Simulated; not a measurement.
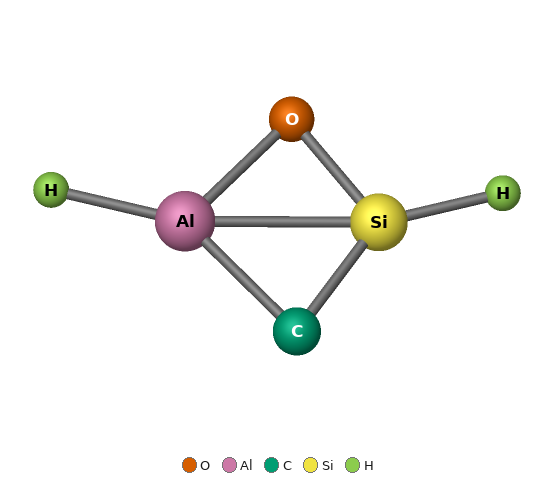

State: charge −1, singlet. The geometry was computed by an optimisation with PBE0-D4/def2-TZVPD. No frequency run is at hand to confirm it as a minimum. Level of theory: RKS PBE0-D4/def2-TZVPPD.

Estimate the HOMO energy (Kohn–Sham orbital).

Answer. −0.56 eV.

Time and hardware: the PBE0-D4/def2-TZVPPD run behind this (6 atoms in its input) needed 3.9 s (wall time) on 2 threads of Arm Neoverse V2. The host was shared with other jobs. The program was a development build.
